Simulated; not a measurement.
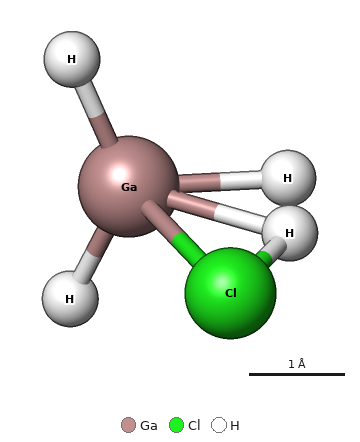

*The input geometry (ball-and-stick view, seen at a tilt). Sticks mark near contacts.*

**Molecular dynamics of GaH4Cl (part 1 of 5)**

The run: molecular dynamics of GaH4Cl. Method and program: RKS PBE/def2-SVP.

It belongs to a series of runs on one base structure; here: dynamics from the highest image of the converged band.

**Input file**
```yaml
crystal:
  periodic: [false, false, false]
  atoms:
    - { symbol: Ga, position_ang: [0.016578, -0.331382, -0.153933] }
    - { symbol: Cl, position_ang: [0.015245, -0.031438, 2.408469] }
    - { symbol: H, position_ang: [1.436612, 0.141787, -0.608446] }
    - { symbol: H, position_ang: [-1.428751, 0.066517, -0.600595] }
    - { symbol: H, position_ang: [0.05922, -1.869627, 0.539433] }
    - { symbol: H, position_ang: [0.045796, -1.257557, 1.588471] }
basis:
  gaussian: { orbitals: def2-SVP }
hamiltonian:
  xc: pbe
md:
  timestep: 0.5
  n_steps: 200
  ensemble: nve
  temperature: 100.0
  initial_velocities: maxwell_boltzmann
  seed: 5754
```

Run on 1 thread of Arm Neoverse V2, 24 GiB of memory available, shared host.

Launch command:
```bash
dft run input.yaml --threads 1 --pin off --max-ram 2048MiB --backend cpu --events-out ev --progress --plain --runs-dir out
```

**Log**
```
Engine: dft, aarch64-unknown-linux-gnu
Functional definition: PBE
  parameter kappa = 0.804
  parameter beta = 0.06672455060314922
  exchange = pbe_x(kappa = kappa, mu = beta*pi^2/3)
  correlation = pbe_c(beta = beta)
782 factors; their error is unknown
mean field evaluation 1: about -64939.6144 eV, gradient 3.1e1 eV
mean field evaluation 2: about -64939.1130 eV, gradient 4.2e1 eV
mean field evaluation 4: about -64941.0147 eV, gradient 1.0e0 eV
mean field evaluation 8: about -64940.9808 eV, gradient 1.4e-2 eV
mean field -64940.98078030 eV, -2386.5370250982 hartree, gradient 4.8e-5 eV, S^2 0.000000; 0 other end points of the search recorded, 0 dependent functions left out
the calculation of the forces begins
reference -64940.98081580 eV, -2386.5370264030 hartree; 26, 26 occupied and 44, 44 virtual orbitals, 782 factors
md step     0: t =     0.00 fs  T =   100.0 K  F+E_penalty+E_count = -64940.98078030 eV  E_kin = 0.051704 eV  conserved = -64940.92907630 eV  (23 SCF iters)
these checks for a lower state are left out or cut short: starts, cluster_reference, orbital_swaps, neighbouring_geometries, increment
782 factors; their error is unknown
mean field evaluation 16: about -64941.0186 eV, gradient 1.0e-3 eV
mean field -64940.98039570 eV, -2386.5370109644 hartree, gradient 8.1e-6 eV, S^2 0.000000; 0 other end points of the search recorded, 0 dependent functions left out
the calculation of the forces begins
reference -64940.98043118 eV, -2386.5370122682 hartree; 26, 26 occupied and 44, 44 virtual orbitals, 782 factors
md step     1: t =     0.50 fs  T =    99.3 K  F+E_penalty+E_count = -64940.98039570 eV  E_kin = 0.051318 eV  conserved = -64940.92907747 eV  (28 SCF iters)
[... from here on the SCF iterations and repeated set-up lines of each step are left out, up to the last step ...]
md step     2: t =     1.00 fs  T =    97.5 K  F+E_penalty+E_count = -64940.97948690 eV  E_kin = 0.050410 eV  conserved = -64940.92907701 eV  (28 SCF iters)
md step     3: t =     1.50 fs  T =    94.8 K  F+E_penalty+E_count = -64940.97807139 eV  E_kin = 0.048997 eV  conserved = -64940.92907480 eV  (28 SCF iters)
md step     4: t =     2.00 fs  T =    91.1 K  F+E_penalty+E_count = -64940.97619467 eV  E_kin = 0.047124 eV  conserved = -64940.92907097 eV  (27 SCF iters)
md step     5: t =     2.50 fs  T =    86.8 K  F+E_penalty+E_count = -64940.97392845 eV  E_kin = 0.044863 eV  conserved = -64940.92906593 eV  (28 SCF iters)
md step     6: t =     3.00 fs  T =    81.8 K  F+E_penalty+E_count = -64940.97136613 eV  E_kin = 0.042307 eV  conserved = -64940.92905953 eV  (28 SCF iters)
md step     7: t =     3.50 fs  T =    76.5 K  F+E_penalty+E_count = -64940.96861893 eV  E_kin = 0.039567 eV  conserved = -64940.92905233 eV  (28 SCF iters)
md step     8: t =     4.00 fs  T =    71.1 K  F+E_penalty+E_count = -64940.96580847 eV  E_kin = 0.036764 eV  conserved = -64940.92904479 eV  (28 SCF iters)
md step     9: t =     4.50 fs  T =    65.8 K  F+E_penalty+E_count = -64940.96305953 eV  E_kin = 0.034022 eV  conserved = -64940.92903752 eV  (28 SCF iters)
md step    10: t =     5.00 fs  T =    60.8 K  F+E_penalty+E_count = -64940.96049146 eV  E_kin = 0.031460 eV  conserved = -64940.92903107 eV  (27 SCF iters)
md step    11: t =     5.50 fs  T =    56.4 K  F+E_penalty+E_count = -64940.95820973 eV  E_kin = 0.029184 eV  conserved = -64940.92902591 eV  (28 SCF iters)
md step    12: t =     6.00 fs  T =    52.8 K  F+E_penalty+E_count = -64940.95629799 eV  E_kin = 0.027276 eV  conserved = -64940.92902245 eV  (28 SCF iters)
md step    13: t =     6.50 fs  T =    49.9 K  F+E_penalty+E_count = -64940.95481157 eV  E_kin = 0.025791 eV  conserved = -64940.92902098 eV  (27 SCF iters)
md step    14: t =     7.00 fs  T =    47.9 K  F+E_penalty+E_count = -64940.95377341 eV  E_kin = 0.024752 eV  conserved = -64940.92902157 eV  (28 SCF iters)
md step    15: t =     7.50 fs  T =    46.7 K  F+E_penalty+E_count = -64940.95317350 eV  E_kin = 0.024149 eV  conserved = -64940.92902418 eV  (21 SCF iters)
md step    16: t =     8.00 fs  T =    46.3 K  F+E_penalty+E_count = -64940.95297141 eV  E_kin = 0.023943 eV  conserved = -64940.92902811 eV  (21 SCF iters)
md step    17: t =     8.50 fs  T =    46.6 K  F+E_penalty+E_count = -64940.95310394 eV  E_kin = 0.024071 eV  conserved = -64940.92903291 eV  (24 SCF iters)
md step    18: t =     9.00 fs  T =    47.3 K  F+E_penalty+E_count = -64940.95349416 eV  E_kin = 0.024456 eV  conserved = -64940.92903787 eV  (21 SCF iters)
md step    19: t =     9.50 fs  T =    48.4 K  F+E_penalty+E_count = -64940.95406252 eV  E_kin = 0.025020 eV  conserved = -64940.92904232 eV  (21 SCF iters)
md step    20: t =    10.00 fs  T =    49.7 K  F+E_penalty+E_count = -64940.95473749 eV  E_kin = 0.025692 eV  conserved = -64940.92904557 eV  (21 SCF iters)
md step    21: t =    10.50 fs  T =    51.1 K  F+E_penalty+E_count = -64940.95546489 eV  E_kin = 0.026417 eV  conserved = -64940.92904755 eV  (21 SCF iters)
md step    22: t =    11.00 fs  T =    52.5 K  F+E_penalty+E_count = -64940.95621265 eV  E_kin = 0.027165 eV  conserved = -64940.92904792 eV  (21 SCF iters)
md step    23: t =    11.50 fs  T =    54.0 K  F+E_penalty+E_count = -64940.95697352 eV  E_kin = 0.027927 eV  conserved = -64940.92904688 eV  (21 SCF iters)
md step    24: t =    12.00 fs  T =    55.5 K  F+E_penalty+E_count = -64940.95776305 eV  E_kin = 0.028718 eV  conserved = -64940.92904469 eV  (21 SCF iters)
md step    25: t =    12.50 fs  T =    57.2 K  F+E_penalty+E_count = -64940.95861510 eV  E_kin = 0.029573 eV  conserved = -64940.92904177 eV  (21 SCF iters)
md step    26: t =    13.00 fs  T =    59.1 K  F+E_penalty+E_count = -64940.95957545 eV  E_kin = 0.030537 eV  conserved = -64940.92903873 eV  (21 SCF iters)
md step    27: t =    13.50 fs  T =    61.2 K  F+E_penalty+E_count = -64940.96069392 eV  E_kin = 0.031658 eV  conserved = -64940.92903571 eV  (21 SCF iters)
md step    28: t =    14.00 fs  T =    63.8 K  F+E_penalty+E_count = -64940.96201833 eV  E_kin = 0.032985 eV  conserved = -64940.92903322 eV  (21 SCF iters)
md step    29: t =    14.50 fs  T =    66.8 K  F+E_penalty+E_count = -64940.96358794 eV  E_kin = 0.034556 eV  conserved = -64940.92903156 eV  (21 SCF iters)
md step    30: t =    15.00 fs  T =    70.4 K  F+E_penalty+E_count = -64940.96542910 eV  E_kin = 0.036398 eV  conserved = -64940.92903089 eV  (21 SCF iters)
md step    31: t =    15.50 fs  T =    74.5 K  F+E_penalty+E_count = -64940.96755241 eV  E_kin = 0.038521 eV  conserved = -64940.92903131 eV  (20 SCF iters)
md step    32: t =    16.00 fs  T =    79.1 K  F+E_penalty+E_count = -64940.96995114 eV  E_kin = 0.040918 eV  conserved = -64940.92903280 eV  (28 SCF iters)
md step    33: t =    16.50 fs  T =    84.3 K  F+E_penalty+E_count = -64940.97260117 eV  E_kin = 0.043566 eV  conserved = -64940.92903557 eV  (27 SCF iters)
md step    34: t =    17.00 fs  T =    89.8 K  F+E_penalty+E_count = -64940.97546063 eV  E_kin = 0.046421 eV  conserved = -64940.92903925 eV  (27 SCF iters)
md step    35: t =    17.50 fs  T =    95.6 K  F+E_penalty+E_count = -64940.97847198 eV  E_kin = 0.049428 eV  conserved = -64940.92904389 eV  (28 SCF iters)
md step    36: t =    18.00 fs  T =   101.6 K  F+E_penalty+E_count = -64940.98156315 eV  E_kin = 0.052514 eV  conserved = -64940.92904934 eV  (28 SCF iters)
md step    37: t =    18.50 fs  T =   107.5 K  F+E_penalty+E_count = -64940.98465029 eV  E_kin = 0.055595 eV  conserved = -64940.92905524 eV  (28 SCF iters)
md step    38: t =    19.00 fs  T =   113.3 K  F+E_penalty+E_count = -64940.98764230 eV  E_kin = 0.058581 eV  conserved = -64940.92906151 eV  (24 SCF iters)
md step    39: t =    19.50 fs  T =   118.7 K  F+E_penalty+E_count = -64940.99044584 eV  E_kin = 0.061378 eV  conserved = -64940.92906755 eV  (28 SCF iters)
md step    40: t =    20.00 fs  T =   123.6 K  F+E_penalty+E_count = -64940.99297331 eV  E_kin = 0.063901 eV  conserved = -64940.92907278 eV  (28 SCF iters)
md step    41: t =    20.50 fs  T =   127.8 K  F+E_penalty+E_count = -64940.99515166 eV  E_kin = 0.066075 eV  conserved = -64940.92907661 eV  (28 SCF iters)
md step    42: t =    21.00 fs  T =   131.2 K  F+E_penalty+E_count = -64940.99693107 eV  E_kin = 0.067853 eV  conserved = -64940.92907837 eV  (28 SCF iters)
md step    43: t =    21.50 fs  T =   133.9 K  F+E_penalty+E_count = -64940.99829271 eV  E_kin = 0.069215 eV  conserved = -64940.92907818 eV  (28 SCF iters)
md step    44: t =    22.00 fs  T =   135.7 K  F+E_penalty+E_count = -64940.99925076 eV  E_kin = 0.070175 eV  conserved = -64940.92907615 eV  (28 SCF iters)
md step    45: t =    22.50 fs  T =   136.9 K  F+E_penalty+E_count = -64940.99984940 eV  E_kin = 0.070777 eV  conserved = -64940.92907259 eV  (28 SCF iters)
md step    46: t =    23.00 fs  T =   137.5 K  F+E_penalty+E_count = -64941.00015326 eV  E_kin = 0.071085 eV  conserved = -64940.92906837 eV  (28 SCF iters)
md step    47: t =    23.50 fs  T =   137.6 K  F+E_penalty+E_count = -64941.00023268 eV  E_kin = 0.071168 eV  conserved = -64940.92906502 eV  (28 SCF iters)
md step    48: t =    24.00 fs  T =   137.5 K  F+E_penalty+E_count = -64941.00014545 eV  E_kin = 0.071082 eV  conserved = -64940.92906332 eV  (28 SCF iters)
md step    49: t =    24.50 fs  T =   137.0 K  F+E_penalty+E_count = -64940.99992355 eV  E_kin = 0.070860 eV  conserved = -64940.92906362 eV  (27 SCF iters)
md step    50: t =    25.00 fs  T =   136.4 K  F+E_penalty+E_count = -64940.99956610 eV  E_kin = 0.070501 eV  conserved = -64940.92906480 eV  (27 SCF iters)
md step    51: t =    25.50 fs  T =   135.3 K  F+E_penalty+E_count = -64940.99904739 eV  E_kin = 0.069980 eV  conserved = -64940.92906777 eV  (27 SCF iters)
md step    52: t =    26.00 fs  T =   133.9 K  F+E_penalty+E_count = -64940.99832572 eV  E_kin = 0.069256 eV  conserved = -64940.92907014 eV  (28 SCF iters)
md step    53: t =    26.50 fs  T =   132.1 K  F+E_penalty+E_count = -64940.99736770 eV  E_kin = 0.068297 eV  conserved = -64940.92907073 eV  (28 SCF iters)
md step    54: t =    27.00 fs  T =   129.8 K  F+E_penalty+E_count = -64940.99616713 eV  E_kin = 0.067099 eV  conserved = -64940.92906862 eV  (28 SCF iters)
md step    55: t =    27.50 fs  T =   127.1 K  F+E_penalty+E_count = -64940.99475905 eV  E_kin = 0.065695 eV  conserved = -64940.92906366 eV  (28 SCF iters)
md step    56: t =    28.00 fs  T =   124.1 K  F+E_penalty+E_count = -64940.99322294 eV  E_kin = 0.064167 eV  conserved = -64940.92905636 eV  (23 SCF iters)
md step    57: t =    28.50 fs  T =   121.1 K  F+E_penalty+E_count = -64940.99167478 eV  E_kin = 0.062627 eV  conserved = -64940.92904784 eV  (28 SCF iters)
md step    58: t =    29.00 fs  T =   118.4 K  F+E_penalty+E_count = -64940.99024959 eV  E_kin = 0.061210 eV  conserved = -64940.92903952 eV  (28 SCF iters)
md step    59: t =    29.50 fs  T =   116.1 K  F+E_penalty+E_count = -64940.98907900 eV  E_kin = 0.060046 eV  conserved = -64940.92903291 eV  (28 SCF iters)
md step    60: t =    30.00 fs  T =   114.6 K  F+E_penalty+E_count = -64940.98826848 eV  E_kin = 0.059239 eV  conserved = -64940.92902904 eV  (28 SCF iters)
md step    61: t =    30.50 fs  T =   113.8 K  F+E_penalty+E_count = -64940.98787935 eV  E_kin = 0.058851 eV  conserved = -64940.92902856 eV  (28 SCF iters)
md step    62: t =    31.00 fs  T =   113.9 K  F+E_penalty+E_count = -64940.98791790 eV  E_kin = 0.058886 eV  conserved = -64940.92903178 eV  (28 SCF iters)
md step    63: t =    31.50 fs  T =   114.7 K  F+E_penalty+E_count = -64940.98833264 eV  E_kin = 0.059294 eV  conserved = -64940.92903818 eV  (27 SCF iters)
md step    64: t =    32.00 fs  T =   116.0 K  F+E_penalty+E_count = -64940.98902115 eV  E_kin = 0.059974 eV  conserved = -64940.92904691 eV  (27 SCF iters)
md step    65: t =    32.50 fs  T =   117.6 K  F+E_penalty+E_count = -64940.98984386 eV  E_kin = 0.060787 eV  conserved = -64940.92905674 eV  (27 SCF iters)
md step    66: t =    33.00 fs  T =   119.1 K  F+E_penalty+E_count = -64940.99064432 eV  E_kin = 0.061578 eV  conserved = -64940.92906614 eV  (27 SCF iters)
md step    67: t =    33.50 fs  T =   120.3 K  F+E_penalty+E_count = -64940.99127466 eV  E_kin = 0.062200 eV  conserved = -64940.92907442 eV  (27 SCF iters)
md step    68: t =    34.00 fs  T =   121.0 K  F+E_penalty+E_count = -64940.99161851 eV  E_kin = 0.062540 eV  conserved = -64940.92907809 eV  (26 SCF iters)
md step    69: t =    34.50 fs  T =   121.0 K  F+E_penalty+E_count = -64940.99162196 eV  E_kin = 0.062545 eV  conserved = -64940.92907671 eV  (26 SCF iters)
md step    70: t =    35.00 fs  T =   120.4 K  F+E_penalty+E_count = -64940.99131043 eV  E_kin = 0.062240 eV  conserved = -64940.92906998 eV  (26 SCF iters)
md step    71: t =    35.50 fs  T =   119.4 K  F+E_penalty+E_count = -64940.99079800 eV  E_kin = 0.061740 eV  conserved = -64940.92905769 eV  (26 SCF iters)
md step    72: t =    36.00 fs  T =   118.4 K  F+E_penalty+E_count = -64940.99028311 eV  E_kin = 0.061241 eV  conserved = -64940.92904166 eV  (26 SCF iters)
md step    73: t =    36.50 fs  T =   118.0 K  F+E_penalty+E_count = -64940.99002236 eV  E_kin = 0.060998 eV  conserved = -64940.92902451 eV  (24 SCF iters)
md step    74: t =    37.00 fs  T =   118.5 K  F+E_penalty+E_count = -64940.99028770 eV  E_kin = 0.061278 eV  conserved = -64940.92900973 eV  (23 SCF iters)
md step    75: t =    37.50 fs  T =   120.5 K  F+E_penalty+E_count = -64940.99131106 eV  E_kin = 0.062310 eV  conserved = -64940.92900091 eV  (23 SCF iters)
md step    76: t =    38.00 fs  T =   124.2 K  F+E_penalty+E_count = -64940.99322917 eV  E_kin = 0.064228 eV  conserved = -64940.92900067 eV  (23 SCF iters)
md step    77: t =    38.50 fs  T =   129.6 K  F+E_penalty+E_count = -64940.99604307 eV  E_kin = 0.067033 eV  conserved = -64940.92900990 eV  (23 SCF iters)
md step    78: t =    39.00 fs  T =   136.5 K  F+E_penalty+E_count = -64940.99960498 eV  E_kin = 0.070578 eV  conserved = -64940.92902734 eV  (23 SCF iters)
md step    79: t =    39.50 fs  T =   144.3 K  F+E_penalty+E_count = -64941.00363851 eV  E_kin = 0.074589 eV  conserved = -64940.92904986 eV  (24 SCF iters)
md step    80: t =    40.00 fs  T =   152.2 K  F+E_penalty+E_count = -64941.00778820 eV  E_kin = 0.078715 eV  conserved = -64940.92907320 eV  (23 SCF iters)
md step    81: t =    40.50 fs  T =   159.7 K  F+E_penalty+E_count = -64941.01168623 eV  E_kin = 0.082593 eV  conserved = -64940.92909306 eV  (24 SCF iters)
md step    82: t =    41.00 fs  T =   166.2 K  F+E_penalty+E_count = -64941.01501882 eV  E_kin = 0.085914 eV  conserved = -64940.92910519 eV  (24 SCF iters)
md step    83: t =    41.50 fs  T =   171.1 K  F+E_penalty+E_count = -64941.01758264 eV  E_kin = 0.088473 eV  conserved = -64940.92910970 eV  (24 SCF iters)
md step    84: t =    42.00 fs  T =   174.5 K  F+E_penalty+E_count = -64941.01930694 eV  E_kin = 0.090201 eV  conserved = -64940.92910564 eV  (24 SCF iters)
md step    85: t =    42.50 fs  T =   176.3 K  F+E_penalty+E_count = -64941.02025713 eV  E_kin = 0.091162 eV  conserved = -64940.92909468 eV  (24 SCF iters)
md step    86: t =    43.00 fs  T =   177.0 K  F+E_penalty+E_count = -64941.02060870 eV  E_kin = 0.091529 eV  conserved = -64940.92907943 eV  (24 SCF iters)
md step    87: t =    43.50 fs  T =   177.0 K  F+E_penalty+E_count = -64941.02060480 eV  E_kin = 0.091542 eV  conserved = -64940.92906311 eV  (22 SCF iters)
md step    88: t =    44.00 fs  T =   176.9 K  F+E_penalty+E_count = -64941.02050511 eV  E_kin = 0.091456 eV  conserved = -64940.92904885 eV  (23 SCF iters)
md step    89: t =    44.50 fs  T =   177.0 K  F+E_penalty+E_count = -64941.02053569 eV  E_kin = 0.091496 eV  conserved = -64940.92903922 eV  (23 SCF iters)
md step    90: t =    45.00 fs  T =   177.6 K  F+E_penalty+E_count = -64941.02084825 eV  E_kin = 0.091812 eV  conserved = -64940.92903578 eV  (23 SCF iters)
md step    91: t =    45.50 fs  T =   178.8 K  F+E_penalty+E_count = -64941.02149595 eV  E_kin = 0.092457 eV  conserved = -64940.92903870 eV  (23 SCF iters)
md step    92: t =    46.00 fs  T =   180.6 K  F+E_penalty+E_count = -64941.02243055 eV  E_kin = 0.093384 eV  conserved = -64940.92904682 eV  (23 SCF iters)
md step    93: t =    46.50 fs  T =   182.7 K  F+E_penalty+E_count = -64941.02352210 eV  E_kin = 0.094464 eV  conserved = -64940.92905766 eV  (22 SCF iters)
md step    94: t =    47.00 fs  T =   184.8 K  F+E_penalty+E_count = -64941.02459829 eV  E_kin = 0.095530 eV  conserved = -64940.92906801 eV  (23 SCF iters)
md step    95: t =    47.50 fs  T =   186.5 K  F+E_penalty+E_count = -64941.02549456 eV  E_kin = 0.096420 eV  conserved = -64940.92907480 eV  (22 SCF iters)
md step    96: t =    48.00 fs  T =   187.7 K  F+E_penalty+E_count = -64941.02610189 eV  E_kin = 0.097026 eV  conserved = -64940.92907602 eV  (23 SCF iters)
md step    97: t =    48.50 fs  T =   188.2 K  F+E_penalty+E_count = -64941.02639717 eV  E_kin = 0.097326 eV  conserved = -64940.92907160 eV  (23 SCF iters)
md step    98: t =    49.00 fs  T =   188.3 K  F+E_penalty+E_count = -64941.02644401 eV  E_kin = 0.097380 eV  conserved = -64940.92906356 eV  (23 SCF iters)
md step    99: t =    49.50 fs  T =   188.2 K  F+E_penalty+E_count = -64941.02636104 eV  E_kin = 0.097306 eV  conserved = -64940.92905548 eV  (23 SCF iters)
md step   100: t =    50.00 fs  T =   188.0 K  F+E_penalty+E_count = -64941.02626678 eV  E_kin = 0.097216 eV  conserved = -64940.92905123 eV  (23 SCF iters)
md step   101: t =    50.50 fs  T =   187.9 K  F+E_penalty+E_count = -64941.02622134 eV  E_kin = 0.097168 eV  conserved = -64940.92905324 eV  (23 SCF iters)
md step   102: t =    51.00 fs  T =   187.9 K  F+E_penalty+E_count = -64941.02618937 eV  E_kin = 0.097128 eV  conserved = -64940.92906154 eV  (22 SCF iters)
md step   103: t =    51.50 fs  T =   187.5 K  F+E_penalty+E_count = -64941.02604095 eV  E_kin = 0.096968 eV  conserved = -64940.92907344 eV  (23 SCF iters)
md step   104: t =    52.00 fs  T =   186.7 K  F+E_penalty+E_count = -64941.02559404 eV  E_kin = 0.096509 eV  conserved = -64940.92908548 eV  (22 SCF iters)
md step   105: t =    52.50 fs  T =   184.9 K  F+E_penalty+E_count = -64941.02467869 eV  E_kin = 0.095587 eV  conserved = -64940.92909136 eV  (23 SCF iters)
md step   106: t =    53.00 fs  T =   182.0 K  F+E_penalty+E_count = -64941.02321179 eV  E_kin = 0.094123 eV  conserved = -64940.92908890 eV  (23 SCF iters)
md step   107: t =    53.50 fs  T =   178.3 K  F+E_penalty+E_count = -64941.02124076 eV  E_kin = 0.092163 eV  conserved = -64940.92907745 eV  (23 SCF iters)
md step   108: t =    54.00 fs  T =   173.9 K  F+E_penalty+E_count = -64941.01895454 eV  E_kin = 0.089896 eV  conserved = -64940.92905870 eV  (23 SCF iters)
md step   109: t =    54.50 fs  T =   169.5 K  F+E_penalty+E_count = -64941.01665543 eV  E_kin = 0.087619 eV  conserved = -64940.92903657 eV  (23 SCF iters)
md step   110: t =    55.00 fs  T =   165.7 K  F+E_penalty+E_count = -64941.01470021 eV  E_kin = 0.085685 eV  conserved = -64940.92901560 eV  (23 SCF iters)
md step   111: t =    55.50 fs  T =   163.3 K  F+E_penalty+E_count = -64941.01342791 eV  E_kin = 0.084428 eV  conserved = -64940.92900004 eV  (23 SCF iters)
md step   112: t =    56.00 fs  T =   162.7 K  F+E_penalty+E_count = -64941.01309020 eV  E_kin = 0.084097 eV  conserved = -64940.92899321 eV  (23 SCF iters)
md step   113: t =    56.50 fs  T =   164.0 K  F+E_penalty+E_count = -64941.01379825 eV  E_kin = 0.084801 eV  conserved = -64940.92899692 eV  (23 SCF iters)
md step   114: t =    57.00 fs  T =   167.3 K  F+E_penalty+E_count = -64941.01549569 eV  E_kin = 0.086485 eV  conserved = -64940.92901055 eV  (22 SCF iters)
```

The PBE/def2-SVP dynamics run behind this (6 atoms in its input) took 4.3 min (wall time) on one thread of Arm Neoverse V2. The machine was shared with other jobs. The program was a development build.
